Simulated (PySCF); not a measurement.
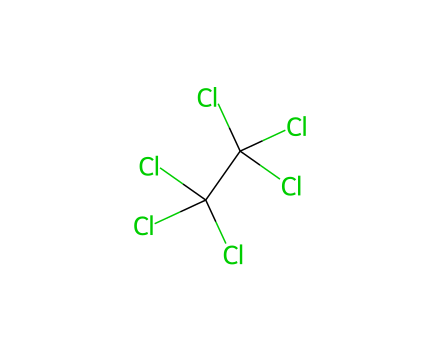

Simulated data, not a measurement (program: PySCF).

2D structure.

> Transcribe the drawing into SMILES.

ClC(Cl)(Cl)C(Cl)(Cl)Cl

> What is the molecular formula?

C2Cl6.

> An optimisation with PBE0-D3(BJ)/def2-TZVP gave a structure of which point group?

D3d.

The PBE0-D3(BJ)/def2-TZVP geometry optimisation behind this (8 atoms in its input) took 13 min of wall time on 2 threads of Intel Xeon at 2.5 GHz, with a peak memory of 1.9 GiB. The host was shared with other jobs.
